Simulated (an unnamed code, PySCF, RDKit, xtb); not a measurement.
# Which structure has the formula CH2MgNNa?

Task: start from the formula CH2MgNNa, draw up candidate structures, narrow them down in stages, and characterise the one that lies lowest at 298.15 K.

The funnel: GFN2-xTB relaxations, single points with a density functional, relaxations at PBE0-D3(BJ)/def2-SVP, harmonic vibrations, and a last energy at a higher level. All values are calculated.

8 further runs of the same task are left out: 1 for a known fault of the program, 7 set aside as unsound or not needed.

## 1. Candidates

A program enumerates the bonding patterns with one Lewis structure each (two rings at most, one unusual centre or charged pair), with their diastereomers. O–O, O–halogen and N–halogen bonds and N–N–N chains are not drawn. That gives 40 candidates, of which 1 could not be built in three dimensions.

c001 [Na][C]#[N+][MgH2-]; c026 N=[C+][Na-][MgH]; c028 [CH-]=[NH+][Mg][Na]; c030 N[C+]1[Na-][Mg]1; c043 [Na]/[NH+]=[C-]\[MgH]; c045 [NaH-][N+]1=[CH][Mg]1; c089 [Na][C@@H]1[NH][Mg]1; c093 N=[C]([Na])[MgH]; c101 [MgH][N+]1=[CH][Na-]1; c109 [Na-]1[C@@H]2[Mg][N@H+]12; c184 [Na][Mg-]1[CH]=[NH+]1; c307 [MgH][C]1=[NH+][Na-]1; c313 C#[N+][MgH-][Na]; c319 N=[CH][Mg][Na]; c347 [Na][C-]1[NH2+][Mg]1; c357 [Na]/[N]=[CH]\[MgH]; c377 [NH2][Mg][C][Na] (triplet); c419 [NH2+]=[C-][Mg][Na]; c444 [CH+]1[NH][Mg][Na-]1; c494 [Na]/[NH+]=[C-]/[MgH]; c504 [Na][N+]1=[CH][MgH-]1; c527 [NaH-][N+]#[C][MgH]; c577 [Na][N@@H+]1[CH-][Mg]1; c581 [NH2][Mg][C][Na]; c601 [Na]/[C-]=[NH+]\[MgH]; c609 [Na]/[CH]=[N]/[MgH]; c626 [CH][Mg][NH][Na] (triplet); c638 [Na][C]1=[NH+][MgH-]1; c682 [CH]1=[NH+][Na-][Mg]1; c794 [Na]/[CH]=[N]\[MgH]; c823 [CH-]=[N+]([Na])[MgH]; c872 [CH][Mg][NH][Na]; c883 C=[N][Mg][Na]; c903 [Na]/[C-]=[NH+]/[MgH]; c913 [Na]/[N]=[CH]/[MgH]; c924 C=[N+]1[Na-][Mg]1; c953 [Na][N@]1[CH2][Mg]1; c979 C#[N+][Na-][MgH].

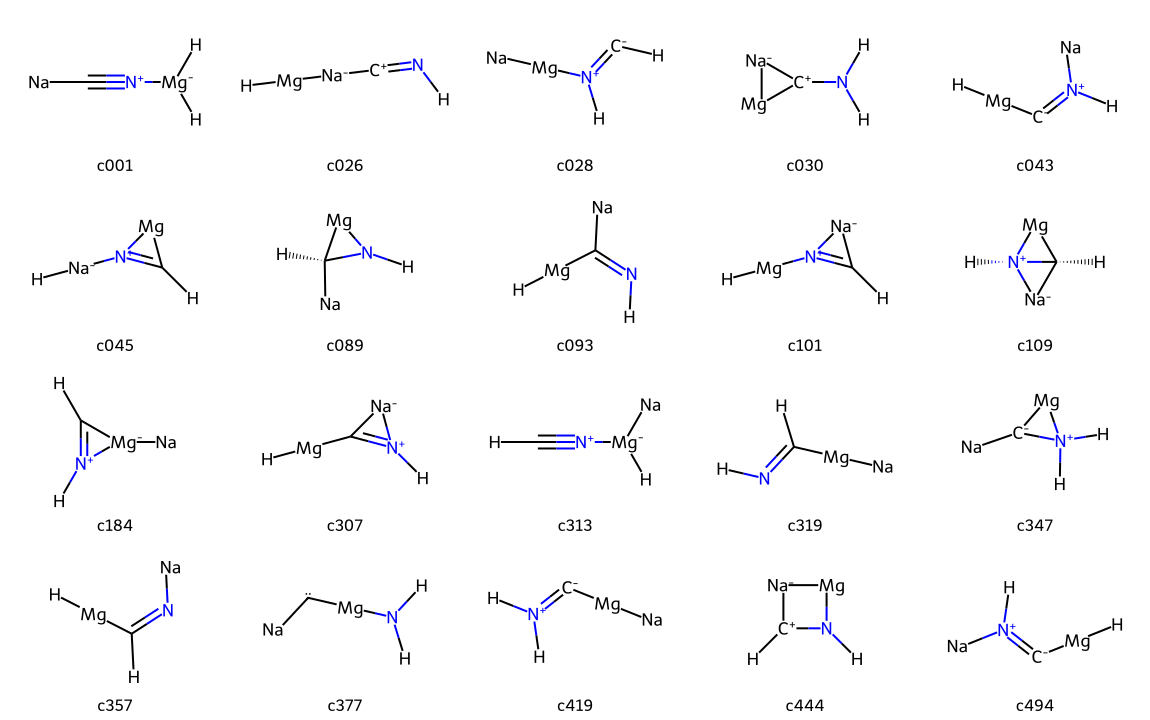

Structural formulas of the candidates (the first 20).

Candidates are built by distance geometry, with a force field where one applies, in up to four conformers (letters a to d). 6 starts with atoms placed at random are added, to find patterns that the rules miss.

## 2. Search with GFN2-xTB

All 44 starts are relaxed the same way. One of them, c043a (enumerated, embedded by distance geometry and UFF), in full:

start.xyz

```xyz
6
c043a
C     -0.117944     0.941800     1.578367
Mg     1.092934     0.152774    -0.061039
N     -1.090423     0.235756     2.004055
Na    -1.493631    -1.684309     1.220744
H     -1.660551     0.632433     2.837083
H      2.032993    -0.443934    -1.402716
```

Launch:

```console
$ xtb start.xyz --gfn 2 --opt
```

What it wrote, shortened:

```text
* xtb version 6.7.1
[...]
          :  # basis functions                  24          :
[...]
          :  # electrons                        14          :
[...]
          :  Hamiltonian                  GFN2-xTB          :
[...]
          :  net charge                          0          :
          :  unpaired electrons                  0          :
[...]
   *** convergence criteria satisfied after 41 iterations ***
[...]
   *** GEOMETRY OPTIMIZATION CONVERGED AFTER 73 ITERATIONS ***
[...]
   *** convergence criteria satisfied after 3 iterations ***
[...]
         ::                     SUMMARY                     ::
         :::::::::::::::::::::::::::::::::::::::::::::::::::::
         :: total energy              -6.755799654767 Eh    ::
         :: gradient norm              0.000896400736 Eh/a0 ::
         :: HOMO-LUMO gap              1.821089104303 eV    ::
         ::.................................................::
         :: SCC energy                -6.849641489437 Eh    ::
         :: -> isotropic ES            0.042346646483 Eh    ::
         :: -> anisotropic ES          0.003784476666 Eh    ::
         :: -> anisotropic XC          0.009182279727 Eh    ::
         :: -> dispersion             -0.003767822573 Eh    ::
         :: repulsion energy           0.093841834670 Eh    ::
         :: add. restraining           0.000000000000 Eh    ::
         :: total charge               0.000000000000 e     ::
         :::::::::::::::::::::::::::::::::::::::::::::::::::::
[...]
         7        2.0000           -0.2733895              -7.4393 (HOMO)
         8                         -0.2064657              -5.6182 (LUMO)
[...]
          | TOTAL ENERGY               -6.755799654767 Eh   |
          | GRADIENT NORM               0.000896400736 Eh/α |
          | HOMO-LUMO GAP               1.821089104303 eV   |
           -------------------------------------------------
[...]
```

## 3. What the search left

44 of the 44 relaxations converged; 12 ended on a minimum already found. 32 distinct structures remain, the lowest 22 here:

| label | start | SMILES after | spin | energy (kcal/mol) | note |
| --- | --- | --- | --- | --- | --- |
| c001a | drawn | [Na][C][N][MgH2] ‡ | singlet | 0.0 |  |
| c527a | drawn | [NaH][N][C][MgH] ‡ | singlet | 6.5 |  |
| c387 | random | [CH][N][Mg][NaH] ‡ | singlet | 7.2 |  |
| c883a | drawn | C=[N][Mg][Na] | singlet | 8.4 |  |
| c823a | drawn | C=[N][Mg][Na] | singlet | 9.2 | bonds changed |
| c953a | drawn | [CH2][N]([Na])[Mg] ‡ | singlet | 9.2 | bonds changed |
| c296 | random | [CH]1[N][NaH][Mg]1 ‡ | singlet | 10.9 |  |
| c101a | drawn | [CH][N]([Na])[MgH] ‡ | singlet | 17.7 | bonds changed |
| c319a | drawn | [Na][Mg]1[CH][NH]1 ‡ | singlet | 18.9 | bonds changed |
| c321 | random and drawn | [NH][C][Mg][NaH] ‡ | singlet | 19.7 |  |
| c357a | drawn | [CH]1[N][Na][MgH]1 ‡ | singlet | 20.5 |  |
| c313a | drawn | [CH][N][MgH][Na] ‡ | singlet | 23.7 |  |
| c609a | drawn | [MgH][N]1[CH][Na]1 ‡ | singlet | 24.6 | bonds changed |
| c794a | drawn | [N][CH][MgH][Na] ‡ | singlet | 26.1 | bonds changed |
| c045a | drawn | [NaH][N][CH][Mg] ‡ | singlet | 26.3 | bonds changed |
| c504a | drawn | [Na][N]1[CH][MgH]1 ‡ | singlet | 28.7 |  |
| c979a | drawn | [CH][N].[Na][MgH] ‡ | singlet | 30.0 | loosely bound |
| c385 | random | [C]1[NH][NaH][Mg]1 ‡ | singlet | 30.4 |  |
| c043a | drawn | [NH][C]1[Na][MgH]1 ‡ | singlet | 30.7 | bonds changed |
| c601a | drawn | [NH][C][MgH][Na] ‡ | singlet | 31.7 | bonds changed |
| c913a | drawn | [Na]/[N]=[CH]/[MgH] | singlet | 33.0 |  |
| c028a | drawn | [CH][NH][Mg][Na] ‡ | singlet | 34.1 |  |

‡ marks the bonded skeleton alone, with all bonds drawn single: no Lewis structure was assigned that passes a check against the bond lengths.

GFN2-xTB has no spin polarisation, so it can't rank spin states and is rough for open shells.

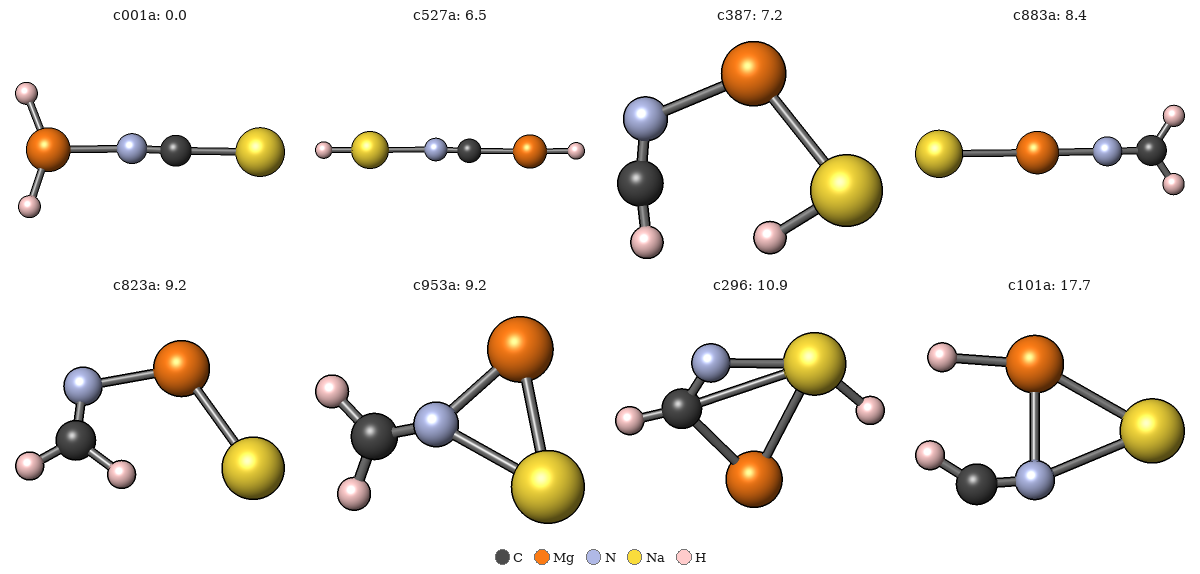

The 8 lowest minima that did not fall apart, with their GFN2-xTB energies in kcal/mol.

## 4. Screening with a density functional

A choice of the minima (the low ones first, few conformers of a pattern, up to a cap) and the lowest that fell apart get a single point at r2SCAN-D4/def2-SVP on the tight-binding geometry, and one at HF/STO-3G for comparison. The lowest singlets are also tried as triplets at the same geometry (label ending in t). The first, c001a:

input.yaml

```yaml
basis:
  gaussian:
    orbitals: def2-SVP
crystal:
  periodic: [false, false, false]
  atoms:
    - symbol: C
      position_ang: [-1.742496, -0.608481, 0.698847]
    - symbol: Mg
      position_ang: [1.316093, 0.571000, 1.383243]
    - symbol: N
      position_ang: [-0.686701, -0.232957, 0.970650]
    - symbol: Na
      position_ang: [-3.758087, -1.383114, 0.228839]
    - symbol: H
      position_ang: [1.982551, -0.272348, 2.634193]
    - symbol: H
      position_ang: [1.622383, 1.804836, 0.330808]
hamiltonian:
  xc: {name: r2SCAN}
  dispersion: d4
scf:
  lower_state_search: "off"
```

Launch:

```console
$ dft run input.yaml --threads 1 --pin off --max-ram 2610MiB --events-out events.jsonl --progress --plain --runs-dir runs
```

What it wrote, shortened:

```text
Warning: RAYON_NUM_THREADS=1 ignored (pool sized by the plan → 1); use --threads N
Functional definition: r2SCAN
  name "r2SCAN"
[...]
800 factors; their error is unknown
[...]
mean field -12411.05687335 eV, -456.0979275793 hartree, gradient 9.2e-6 eV, S^2 0.000000; 0 other end points of the search recorded, 0 dependent functions left out
reference -12411.05689635 eV, -456.0979284245 hartree; 19, 19 occupied and 52, 52 virtual orbitals, 800 factors
Total energy: -12411.08435069 eV, -456.0989373526 hartree
Checks for a lower state left out: stability, starts, cluster_reference, orbital_swaps, neighbouring_geometries, increment
```

Wall time 2.1 s (1 thread of Arm Neoverse V2, shared host).

Relative energies in kcal/mol, each column from its lowest structure that stays in one piece:

```csv
label,SMILES,spin,GFN2-xTB,HF/STO-3G,r2SCAN-D4/def2-SVP
c001a,[Na][C][N][MgH2] ‡,singlet,0.0,0.0,0.0
c883a,C=[N][Mg][Na],singlet,8.4,93.1,3.7
c953a,[CH2][N]([Na])[Mg] ‡,singlet,9.2,98.8,5.8
c319a,[Na][Mg]1[CH][NH]1 ‡,singlet,18.9,110.1,15.5
c823a,C=[N][Mg][Na],singlet,9.2,103.7,16.8
c953at,[CH2][N]([Na])[Mg] ‡,triplet,–,–,30.6
c527a,[NaH][N][C][MgH] ‡,singlet,6.5,43.1,32.1
c313a,[CH][N][MgH][Na] ‡,singlet,23.7,166.3,34.3
c101a,[CH][N]([Na])[MgH] ‡,singlet,17.7,155.7,34.7
c609a,[MgH][N]1[CH][Na]1 ‡,singlet,24.6,102.9,35.7
c357a,[CH]1[N][Na][MgH]1 ‡,singlet,20.5,139.5,37.7
c883at,C=[N][Mg][Na],triplet,–,–,47.3
c387,[CH][N][Mg][NaH] ‡,singlet,7.2,151.6,49.7
c296,[CH]1[N][NaH][Mg]1 ‡,singlet,10.9,130.7,52.1
c321,[NH][C][Mg][NaH] ‡,singlet,19.7,161.5,61.0
c001at,[Na][C][N][MgH2] ‡,triplet,–,–,87.3
```

‡ marks the bonded skeleton alone, with all bonds drawn single: no Lewis structure was assigned that passes a check against the bond lengths.

## 5. Third filter: density-functional geometries

5 candidates are relaxed at PBE0-D3(BJ)/def2-SVP (chosen among the lowest in one piece). The first, c001a:

input.yaml

```yaml
crystal:
  periodic: [false, false, false]
  atoms:
    - {symbol: C, position_ang: [-1.742496, -0.608481, 0.698847]}
    - {symbol: Mg, position_ang: [1.316093, 0.571000, 1.383243]}
    - {symbol: N, position_ang: [-0.686701, -0.232957, 0.970650]}
    - {symbol: Na, position_ang: [-3.758087, -1.383114, 0.228839]}
    - {symbol: H, position_ang: [1.982551, -0.272348, 2.634193]}
    - {symbol: H, position_ang: [1.622383, 1.804836, 0.330808]}
basis:
  gaussian:
    orbitals: def2-SVP
hamiltonian:
  xc: pbe0
  dispersion: d3bj
scf:
  lower_state_search: off
relax:
  f_tol: 0.003
```

Launch:

```console
$ dft run input.yaml --threads 1 --pin off --max-ram 2610MiB --events-out events.jsonl --progress --plain --runs-dir runs
```

What it wrote, shortened:

```text
Warning: RAYON_NUM_THREADS=1 ignored (pool sized by the plan → 1); use --threads N
[...]
Functional definition: PBE0
  name "PBE0"
[...]
725 factors; integrals over basis functions are off by at most 3.4e-4 eV
[...]
mean field -12405.29079073 eV, -455.8860279512 hartree, gradient 1.2e-6 eV, S^2 0.000000; 0 other end points of the search recorded, 0 dependent functions left out
[...]
Atom 2 at    -0.660703    -0.197346     0.941571 Å, force     0.000028    -0.000435     0.000101 eV/Å
Atom 3 at    -3.801202    -1.416242     0.243858 Å, force     0.000119    -0.000037     0.000137 eV/Å
Atom 4 at     1.975267    -0.340178     2.701976 Å, force    -0.000025    -0.000653    -0.000484 eV/Å
Atom 5 at     1.645917     1.876322     0.277621 Å, force     0.000249    -0.000532    -0.000438 eV/Å
Dipole moment:    -3.216304    -1.251235    -0.714828 e Å
Checks for a lower state left out: stability, starts, cluster_reference, orbital_swaps, neighbouring_geometries, increment
```

Wall time 19 s (1 thread of Arm Neoverse V2, shared host).

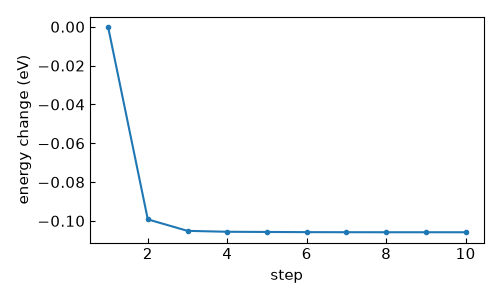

Energy along the run, all evaluated steps.

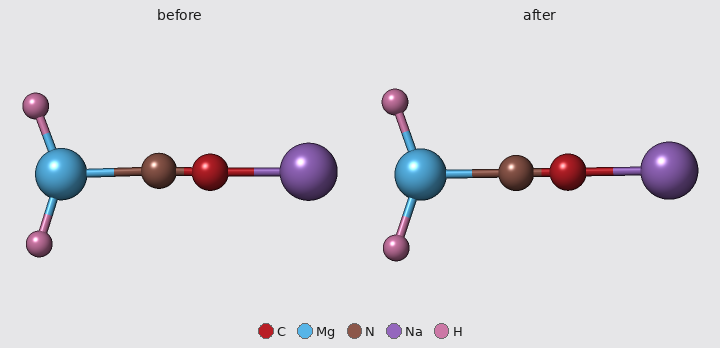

Before and after, at one scale.

After the run. Bond lengths: C1–N3 1.165 Å, Mg2–N3 2.147 Å, C1–Na4 2.275 Å, Mg2–H5 1.744 Å, Mg2–H6 1.744 Å. Angles: C1–N3–Mg2 179.9°, N3–C1–Na4 179.9°, N3–Mg2–H5 108.8°, N3–Mg2–H6 108.8°, H5–Mg2–H6 142.4°.

## 6. The relaxed candidates

```csv
label,spin,r2SCAN-D4/def2-SVP (kcal/mol),"PBE0-D3(BJ)/def2-SVP, relaxed (kcal/mol)",time,note
c823a,singlet,16.8,0.0,55 s,same minimum as c883a
c883a,singlet,3.7,0.0,17 s,
c953a,singlet,5.8,0.3,27 s,
c001a,singlet,0.0,3.5,19 s,
c319a,singlet,15.5,11.3,20 s,
```

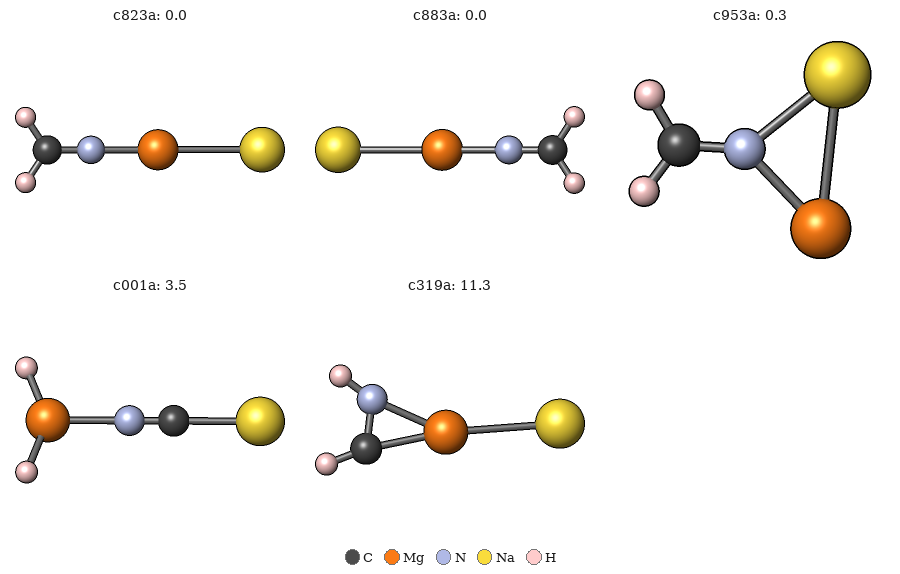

The relaxed structures, with energies at PBE0-D3(BJ)/def2-SVP in kcal/mol.

## 7. Are they minima? Harmonic frequencies

The lowest few in one piece go on as finalists (c319a drops out). Harmonic vibrations at PBE0-D3(BJ)/def2-SVP test each finalist and give the zero-point energy and the thermal terms. The first, c883a:

input.yaml

```yaml
crystal:
  periodic: [false, false, false]
  atoms:
    - symbol: C
      position_ang: [-0.422634, 0.743796, 1.990917]
    - symbol: Mg
      position_ang: [-1.357651, -0.997067, -0.481772]
    - symbol: "N"
      position_ang: [-0.791833, 0.056804, 1.016047]
    - symbol: Na
      position_ang: [-2.238512, -2.636131, -2.811112]
    - symbol: H
      position_ang: [0.636300, 1.067291, 2.158232]
    - symbol: H
      position_ang: [-1.113798, 1.104410, 2.794808]
basis:
  gaussian: {orbitals: def2-SVP}
hamiltonian: {xc: {name: PBE0}, dispersion: d3bj}
scf: {lower_state_search: off}
phonons: {}
```

Launch:

```console
$ dft run input.yaml --threads 1 --pin off --max-ram 2610MiB --events-out events.jsonl --progress --plain --runs-dir runs
```

What it wrote, shortened:

```text
Warning: RAYON_NUM_THREADS=1 ignored (pool sized by the plan → 1); use --threads N
[... 2 set-up lines as earlier in the session ...]
[...]
735 factors; integrals over basis functions are off by at most 2.9e-4 eV
[...]
mean field -12405.55063934 eV, -455.8955772115 hartree, gradient 1.3e-6 eV, S^2 0.000000; 0 other end points of the search recorded, 0 dependent functions left out
[...]
Atom 4 at     0.636300     1.067291     2.158232 Å, force    -0.000795    -0.000055    -0.000424 eV/Å
Atom 5 at    -1.113798     1.104410     2.794808 Å, force     0.000382    -0.000114    -0.000905 eV/Å
Dipole moment:    -0.387895    -0.722217    -1.026576 e Å
Vibrations: 61.14 63.65 108.33 183.28 199.10 549.36 1097.04 1185.16 1511.21 1839.66 2875.75 2899.49 cm⁻¹, zero-point energy 0.779438 eV
Checks for a lower state left out: stability, starts, cluster_reference, orbital_swaps, neighbouring_geometries, increment
```

Run time: 52 s. Hardware: 1 thread of Arm Neoverse V2, shared host.

## 8. Zero-point energy and free-energy terms

At 298.15 K and 1 atm, ideal gas, rigid rotor and harmonic oscillator:

| label | SMILES | spin | point group | lowest mode (cm⁻¹) | zero-point (kcal/mol) | G − E (kcal/mol) |
| --- | --- | --- | --- | --- | --- | --- |
| c883a | C=[N][Mg][Na] | singlet | C2v | 61 | 18.0 | -0.8 |
| c953a | [CH2][N]([Na])[Mg] ‡ | singlet | Cs | 136 | 18.4 | -0.2 |
| c001a | [Na][C][N][MgH2] ‡ | singlet | C2v | 40 | 11.2 | -8.1 |

‡ marks the bonded skeleton alone, with all bonds drawn single: no Lewis structure was assigned that passes a check against the bond lengths.

## 9. Last filter: a higher level

Single points at CCSD(T)/def2-TZVPP on the refined geometries decide the order.

c883a, CCSD(T)/def2-TZVPP:

input.yaml

```yaml
basis:
  gaussian:
    orbitals: def2-TZVPP
crystal:
  periodic: [false, false, false]
  atoms:
    - {symbol: C, position_ang: [-0.422634, 0.743796, 1.990917]}
    - {symbol: Mg, position_ang: [-1.357651, -0.997067, -0.481772]}
    - {symbol: N, position_ang: [-0.791833, 0.056804, 1.016047]}
    - {symbol: Na, position_ang: [-2.238512, -2.636131, -2.811112]}
    - {symbol: H, position_ang: [0.636300, 1.067291, 2.158232]}
    - {symbol: H, position_ang: [-1.113798, 1.104410, 2.794808]}
total_charge: 0
correlation:
  method: ccsd_t
  frozen_orbitals: {C: 1, H: 0, Na: 1, "N": 1, Mg: 1}
```

Launch:

```console
$ dft run input.yaml --threads 1 --pin off --max-ram 2610MiB --events-out events.jsonl --progress --plain --runs-dir runs
```

What it wrote, shortened:

```text
Warning: RAYON_NUM_THREADS=1 ignored (pool sized by the plan → 1); use --threads N
Functional definition: HF
  name "HF"
[...]
1108 factors; integrals over basis functions are off by at most 7.7e-4 eV
[...]
mean field -12380.29165386 eV, -454.9673266163 hartree, gradient 2.6e-6 eV, S^2 0.000000; 1 other end points of the search recorded, 0 dependent functions left out
4 core orbitals not correlated: weight in the atoms' cores, before any rotation towards them, 1.000 or more for the frozen orbitals, at most 0.000 for the correlated occupied ones
reference -12380.29165386 eV, -454.9673266163 hartree; 15, 15 occupied and 135, 135 virtual orbitals, 1108 factors
second order -19.80789567 eV of doubles, -0.00000000 eV of singles
cycle   1  -20.06381319 eV  change   -2.6e-1 eV  update   1.0e-1
[...]
cycle  12  -20.59775607 eV  change   -3.0e-6 eV  update   6.2e-6
perturbative correction -0.63785099 eV, -0.0234405916 hartree
Total energy: -12401.52726092 eV, -455.7477207818 hartree
```

It took 1.7 min on 1 thread of Arm Neoverse V2, shared host; peak memory 1.3 GiB.

## 10. c953a at CCSD(T)/def2-TZVPP

input.yaml

```yaml
crystal:
  periodic: [false, false, false]
  atoms:
    - {symbol: C, position_ang: [0.397607, 0.073440, 0.285062]}
    - {symbol: Mg, position_ang: [-1.243104, 1.275755, 2.691545]}
    - {symbol: "N", position_ang: [-0.407357, -0.020040, 1.251365]}
    - {symbol: Na, position_ang: [-1.648820, -1.640569, 2.279107]}
    - {symbol: H, position_ang: [0.888826, 1.025745, -0.023790]}
    - {symbol: H, position_ang: [0.697278, -0.789249, -0.356173]}
basis:
  gaussian:
    orbitals: def2-TZVPP
correlation:
  method: ccsd_t
  frozen_orbitals: {C: 1, H: 0, Na: 1, "N": 1, Mg: 1}
```

Launch:

```console
$ dft run input.yaml --threads 1 --pin off --max-ram 2610MiB --events-out events.jsonl --progress --plain --runs-dir runs
```

What it wrote, shortened:

```text
Warning: RAYON_NUM_THREADS=1 ignored (pool sized by the plan → 1); use --threads N
[... 2 set-up lines as earlier in the session ...]
[...]
1104 factors; integrals over basis functions are off by at most 8.3e-4 eV
[...]
mean field -12380.12976897 eV, -454.9613774565 hartree, gradient 7.3e-6 eV, S^2 0.000000; 0 other end points of the search recorded, 0 dependent functions left out; unrestricted orbitals would lower it
4 core orbitals not correlated: weight in the atoms' cores, before any rotation towards them, 1.000 or more for the frozen orbitals, at most 0.000 for the correlated occupied ones
reference -12380.12976897 eV, -454.9613774565 hartree; 15, 15 occupied and 135, 135 virtual orbitals, 1104 factors
second order -19.95487757 eV of doubles, -0.00000000 eV of singles
cycle   1  -20.18768350 eV  change   -2.3e-1 eV  update   1.1e-1
[...]
cycle  11  -20.75324555 eV  change    1.0e-5 eV  update   2.1e-5
perturbative correction -0.67302148 eV, -0.0247330831 hartree
Total energy: -12401.55603600 eV, -455.7487782465 hartree
```

It took 98 s on 1 thread of Arm Neoverse V2, shared host; peak memory 1.3 GiB.

For c953a the log finds that unrestricted Hartree-Fock orbitals lie lower, a sign to watch the closed-shell reference there.

(Part 1 of 2 ends here.)
